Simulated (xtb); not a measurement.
# Geometry relaxation, with input and output: C$_{2}$F$_{3}$ (charge −1) (part 1 of 3)

System: C$_{2}$F$_{3}$, charge −1.
Method: GFN2-xTB (xtb 6.7.1).

The geometry was optimised with GFN2-xTB.

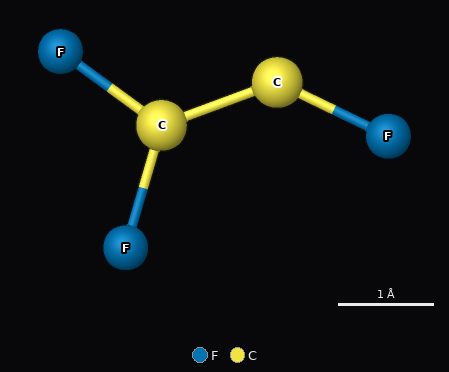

Figure 1. The starting structure (ball-and-stick view, seen on its broad side).

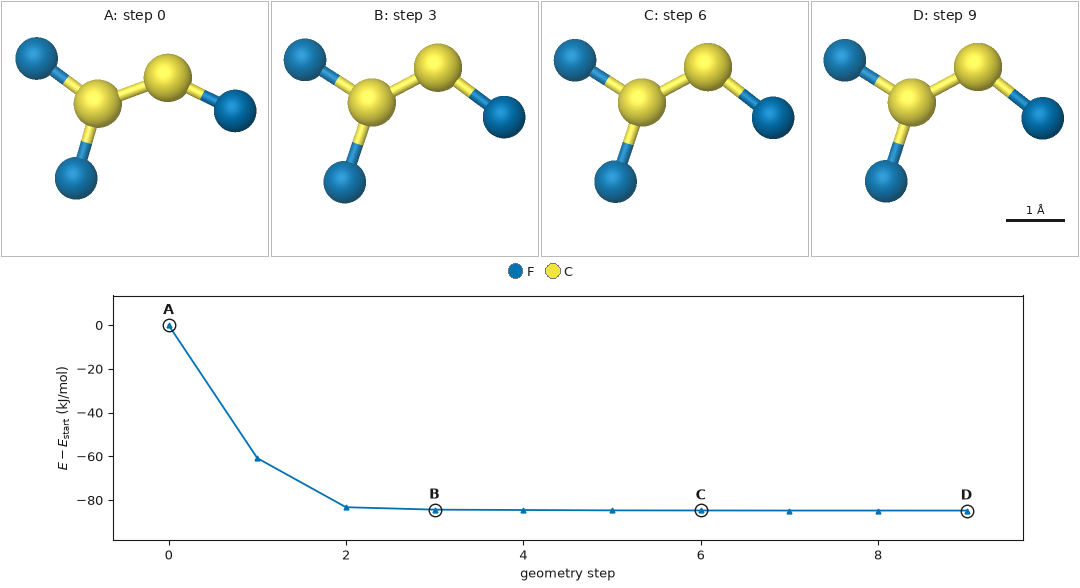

Figure 2. Frames of the relaxation (ball-and-stick view, seen on its broad side) above the curves, on which the letters mark them (steps are counted from 0).

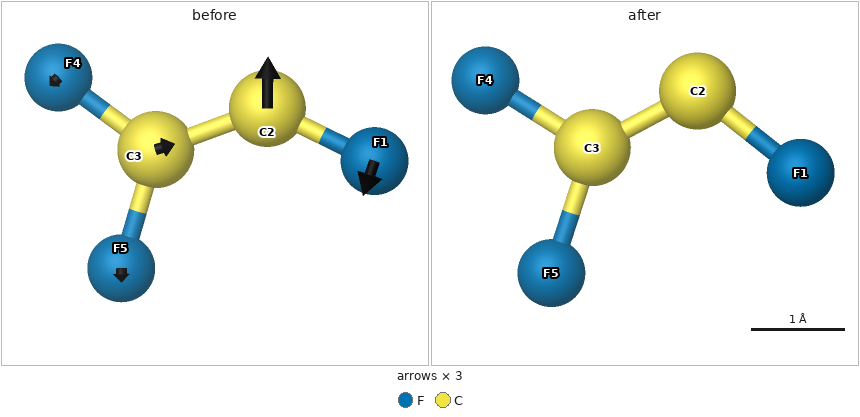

Figure 3. Before (left) and after (right) the relaxation, at one scale (ball-and-stick view, seen on its broad side). The black arrows give the displacements, magnified 3 times. The largest move after the best rigid fit is that of C2, 0.19 Å. By element the largest moves are C 0.19 Å, F 0.13 Å. Distances before and after: F1–C2 1.303 → 1.433 Å, C3–F5 1.343 → 1.434 Å, C3–F4 1.320 → 1.376 Å, C2–C3 1.302 → 1.308 Å. Among the angles that change: F1–C2–C3 133.9° → 113.8°, C2–C3–F5 126.5° → 136.3°, F4–C3–F5 109.8° → 103.7°. After 9 geometry steps the energy has fallen by 84.8 kJ/mol. (Atoms are counted from 1 in the order of the input.)

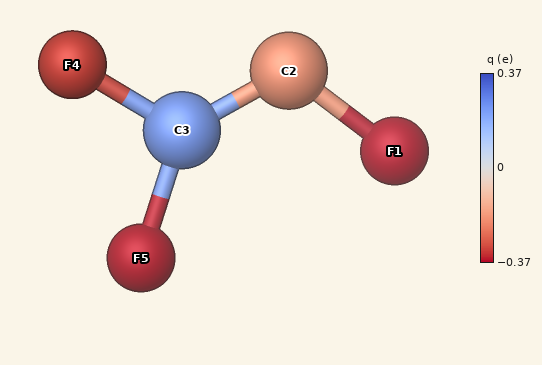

Figure 4. Mulliken charges, as the colour of each atom (ball-and-stick view, seen on its broad side; atoms are numbered from 1 in the order of the input). By element: F −0.36 to −0.31 and C −0.20 to +0.22 e.

The input that produced these results follows, with the program's output.

## Input file (mol.sdf)
```

     RDKit          3D

  5  4  0  0  0  0  0  0  0  0999 V2000
    0.8204   -0.6297    1.6688 F   0  0  0  0  0  0  0  0  0  0  0  0
    0.1269   -0.7271    0.5698 C   0  0  0  0  0  0  0  0  0  0  0  0
   -0.1781    0.1065   -0.3827 C   0  0  0  0  0  0  0  0  0  0  0  0
   -0.9203   -0.2149   -1.4256 F   0  0  0  0  0  0  0  0  0  0  0  0
    0.2012    1.3917   -0.4718 F   0  0  0  0  0  0  0  0  0  0  0  0
  2  1  1  0
  3  2  2  0
  4  3  1  0
  5  3  1  0
M  CHG  1   2  -1
M  END
$$$$
```

## File xtb.inp
```
$opt
   microcycle=5
$end
```

Launch command:
```bash
xtb mol.sdf --opt --chrg -1 --input xtb.inp -v > xtb.out
```

## The program's output
```
* xtb version 6.7.1
$$$$$$$$$$$$$$$$$$$$$$$$$$$$$$$$$$$$$$$$$$$$$$$$$$$$$$$$$$$$$$$$$$$$$$$$
 CONSTRAINTS & SCANS: DEBUG SECTION
$$$$$$$$$$$$$$$$$$$$$$$$$$$$$$$$$$$$$$$$$$$$$$$$$$$$$$$$$$$$$$$$$$$$$$$$
   ID    Z sym.   atoms
    1    9 F      1, 4, 5
    2    6 C      2, 3
$$$$$$$$$$$$$$$$$$$$$$$$$$$$$$$$$$$$$$$$$$$$$$$$$$$$$$$$$$$$$$$$$$$$$$$$

           -------------------------------------------------
          |                Calculation Setup                |
           -------------------------------------------------

          program call               : xtb mol.sdf --opt --chrg -1 --input xtb.inp -v
          coordinate file            : mol.sdf
          xtbhome directory          : .
          path for xtb               : [file]
          xcontrol input file        : xtb.inp
          omp threads                :                     1

########################################################################
[WARNING] Please study the warnings concerning your input carefully
-1- prog_main: Charge in sdf/mol input was overwritten
########################################################################

           -------------------------------------------------
          |                 G F N 2 - x T B                 |
           -------------------------------------------------

      * Hamiltonian:
        H0-scaling (s, p, d)           1.850000    2.230000    2.230000
        zeta-weighting                 0.500000
      * Dispersion:
        s8                             2.700000
        a1                             0.520000
        a2                             5.000000
        s9                             5.000000
      * Repulsion:
        kExp                           1.500000    1.000000
        rExp                           1.000000
      * Coulomb:
        alpha                          2.000000
        third order                    shell-resolved
        anisotropic                    true
        a3                             3.000000
        a5                             4.000000
        cn-shift                       1.200000
        cn-exp                         4.000000
        max-rad                        5.000000

          ...................................................
          :                      SETUP                      :
          :.................................................:
          :  # basis functions                  20          :
          :  # atomic orbitals                  20          :
          :  # shells                           10          :
          :  # electrons                        30          :
          :  max. iterations                   250          :
          :  Hamiltonian                  GFN2-xTB          :
          :  restarted?                      false          :
          :  GBSA solvation                  false          :
          :  PC potential                    false          :
          :  electronic temp.          300.0000000     K    :
          :  accuracy                    1.0000000          :
          :  -> integral cutoff          0.2500000E+02      :
          :  -> integral neglect         0.1000000E-07      :
          :  -> SCF convergence          0.1000000E-05 Eh   :
          :  -> wf. convergence          0.1000000E-03 e    :
          :  Broyden damping             0.4000000          :
          :  net charge                         -1          :
          :  unpaired electrons                  0          :
          ...................................................

 iter      E             dE          RMSdq      gap      omega  full diag
   1    -18.6121272 -0.186121E+02  0.683E+00    4.92       0.0  T
   2    -18.6482512 -0.361240E-01  0.526E+00    3.95       1.0  T
   3    -18.6773703 -0.291190E-01  0.283E+00    4.35       1.0  T
   4    -18.6789190 -0.154873E-02  0.204E-01    4.28       1.0  T
   5    -18.6789688 -0.498076E-04  0.878E-02    4.26       1.0  T
   6    -18.6789773 -0.844637E-05  0.268E-02    4.27       1.7  T
   7    -18.6789777 -0.408351E-06  0.550E-03    4.27       8.1  T
   8    -18.6789777 -0.219662E-07  0.104E-03    4.27      43.1  T
   9    -18.6789777  0.173636E-08  0.101E-03    4.27      44.2  T
  10    -18.6789777 -0.276958E-08  0.437E-05    4.27    1023.6  T
  11    -18.6789777 -0.322231E-11  0.133E-05    4.27    3350.9  T

   *** convergence criteria satisfied after 11 iterations ***

         #    Occupation            Energy/Eh            Energy/eV
      -------------------------------------------------------------
         1        2.0000           -0.6116198             -16.6430
       ...           ...                  ...                  ...
         9        2.0000           -0.2880102              -7.8372
        10        2.0000           -0.2801345              -7.6228
        11        2.0000           -0.2734314              -7.4404
        12        2.0000           -0.2723982              -7.4123
        13        2.0000           -0.2581283              -7.0240
        14        2.0000           -0.1331771              -3.6239
        15        2.0000           -0.0733422              -1.9957 (HOMO)
        16                          0.0835560               2.2737 (LUMO)
        17                          0.3007565               8.1840
        18                          0.3698393              10.0638
        19                          0.5992839              16.3073
        20                          0.9941238              27.0515
      -------------------------------------------------------------
                  HL-Gap            0.1568981 Eh            4.2694 eV
             Fermi-level            0.0051069 Eh            0.1390 eV

 SCC (total)                   0 d,  0 h,  0 min,  0.007 sec
 SCC setup                      ...        0 min,  0.000 sec (  1.858%)
 Dispersion                     ...        0 min,  0.000 sec (  0.644%)
 classical contributions        ...        0 min,  0.000 sec (  0.329%)
 integral evaluation            ...        0 min,  0.001 sec ( 15.634%)
 iterations                     ...        0 min,  0.003 sec ( 52.105%)
 molecular gradient             ...        0 min,  0.002 sec ( 27.303%)
 printout                       ...        0 min,  0.000 sec (  1.631%)

         :::::::::::::::::::::::::::::::::::::::::::::::::::::
         ::                     SUMMARY                     ::
         :::::::::::::::::::::::::::::::::::::::::::::::::::::
         :: total energy             -18.582329958568 Eh    ::
         :: gradient norm              0.203302676158 Eh/a0 ::
         :: HOMO-LUMO gap              4.269415475460 eV    ::
         ::.................................................::
         :: HOMO orbital eigv.        -1.995741509516 eV    ::
         :: LUMO orbital eigv.         2.273673965944 eV    ::
         ::.................................................::
         :: SCC energy               -18.678977639405 Eh    ::
         :: -> isotropic ES            0.164714970488 Eh    ::
         :: -> anisotropic ES         -0.004892000781 Eh    ::
         :: -> anisotropic XC         -0.013315173171 Eh    ::
         :: -> dispersion             -0.002088745378 Eh    ::
         :: repulsion energy           0.096647680837 Eh    ::
         :: add. restraining           0.000000000000 Eh    ::
         :: total charge              -1.000000000000 e     ::
         ::.................................................::
         :: atomisation energy         1.483993576753 Eh    ::
         :::::::::::::::::::::::::::::::::::::::::::::::::::::

      -----------------------------------------------------------
     |                   =====================                   |
     |                        A N C O P T                        |
     |                   =====================                   |
     |               Approximate Normal Coordinate               |
     |                Rational Function Optimizer                |
      -----------------------------------------------------------
      -----------------------------------------------------------
     |                   =====================                   |
     |                        A N C O P T                        |
     |                   =====================                   |
     |               Approximate Normal Coordinate               |
     |                Rational Function Optimizer                |
      -----------------------------------------------------------

          ...................................................
          :                      SETUP                      :
          :.................................................:
          :   optimization level            normal          :
          :   max. optcycles                   200          :
          :   ANC micro-cycles                   5          :
          :   degrees of freedom                 9          :
          :.................................................:
          :   RF solver                   davidson          :
          :   write xtbopt.log                true          :
          :   linear?                        false          :
          :   energy convergence         0.5000000E-05 Eh   :
          :   grad. convergence          0.1000000E-02 Eh/α :
          :   maxmium RF displ.          1.0000000          :
          :   Hlow (freq-cutoff)         0.1000000E-01      :
          :   Hmax (freq-cutoff)         5.0000000          :
          :   S6 in model hess.         20.0000000          :
          ...................................................

generating ANC from exact Hessian ...
Using Lindh-Hessian (1995)
 Shifting diagonal of input Hessian by    0.0000000000000000
 Lowest  eigenvalues of input Hessian
    0.000000    0.000000    0.000000    0.000000    0.000000    0.000000
    0.044335    0.103588    0.161479    0.261491    0.416421    0.733391
    1.467596    1.950677    2.306928
 Highest eigenvalues
    0.261491    0.416421    0.733391    1.467596    1.950677    2.306928

........................................................................
.............................. CYCLE    1 ..............................
........................................................................

 iter      E             dE          RMSdq      gap      omega  full diag
   1    -18.6789777 -0.186790E+02  0.109E-06    4.27       0.0  T
   2    -18.6789777 -0.177636E-13  0.617E-07    4.27   72468.8  T
   3    -18.6789777  0.710543E-14  0.384E-07    4.27  100000.0  T
     SCC iter.                  ...        0 min,  0.001 sec
     gradient                   ...        0 min,  0.002 sec
 * total energy  :   -18.5823300 Eh     change       -0.6465939E-12 Eh
   gradient norm :     0.2033028 Eh/α   predicted     0.0000000E+00 (-100.00%)
   displ. norm   :     0.1864837 α      lambda       -0.3206989E-01
   maximum displ.:     0.1541302 α      in ANC's #6, #9, #5, ...

........................................................................
.............................. CYCLE    2 ..............................
........................................................................

 iter      E             dE          RMSdq      gap      omega  full diag
   1    -18.6879401 -0.186879E+02  0.107E+00    4.51       0.0  T
   2    -18.6887879 -0.847741E-03  0.653E-01    4.57       1.0  T
   3    -18.6888068 -0.189843E-04  0.431E-01    4.50       1.0  T
   4    -18.6891519 -0.345031E-03  0.879E-02    4.54       1.0  T
   5    -18.6891601 -0.818893E-05  0.362E-02    4.54       1.2  T
   6    -18.6891614 -0.130193E-05  0.715E-03    4.54       6.3  T
   7    -18.6891614 -0.208127E-07  0.124E-03    4.54      36.1  T
   8    -18.6891614 -0.336866E-08  0.252E-04    4.54     177.5  T
   9    -18.6891614  0.213163E-11  0.679E-05    4.54     659.0  T
     SCC iter.                  ...        0 min,  0.002 sec
     gradient                   ...        0 min,  0.002 sec
 * total energy  :   -18.6054867 Eh     change       -0.2315674E-01 Eh
   gradient norm :     0.0899509 Eh/α   predicted    -0.1659258E-01 ( -28.35%)
   displ. norm   :     0.2101267 α      lambda       -0.1461108E-01
   maximum displ.:     0.1340617 α      in ANC's #6, #5, #2, ...

........................................................................
.............................. CYCLE    3 ..............................
........................................................................

 iter      E             dE          RMSdq      gap      omega  full diag
   1    -18.6898702 -0.186899E+02  0.107E+00    4.81       0.0  T
   2    -18.6904982 -0.627965E-03  0.644E-01    4.83       1.0  T
   3    -18.6902124  0.285766E-03  0.440E-01    4.78       1.0  T
   4    -18.6907322 -0.519796E-03  0.902E-02    4.82       1.0  T
   5    -18.6907436 -0.113348E-04  0.452E-02    4.82       1.0  T
   6    -18.6907458 -0.218327E-05  0.978E-03    4.82       4.6  T
   7    -18.6907458 -0.790952E-07  0.750E-04    4.82      59.6  T
   8    -18.6907458 -0.172076E-09  0.317E-04    4.82     141.3  T
     SCC iter.                  ...        0 min,  0.002 sec
     gradient                   ...        0 min,  0.002 sec
 * total energy  :   -18.6140282 Eh     change       -0.8541522E-02 Eh
   gradient norm :     0.0144448 Eh/α   predicted    -0.7628100E-02 ( -10.69%)
   displ. norm   :     0.0617743 α      lambda       -0.7374001E-03
   maximum displ.:     0.0392204 α      in ANC's #2, #5, #6, ...

........................................................................
.............................. CYCLE    4 ..............................
........................................................................
```

The xtb run behind this (5 atoms in its input) took 0.11 s of wall time on one thread of AMD EPYC 7R43 (Zen 3). The host was shared with other jobs, which can slow a run.
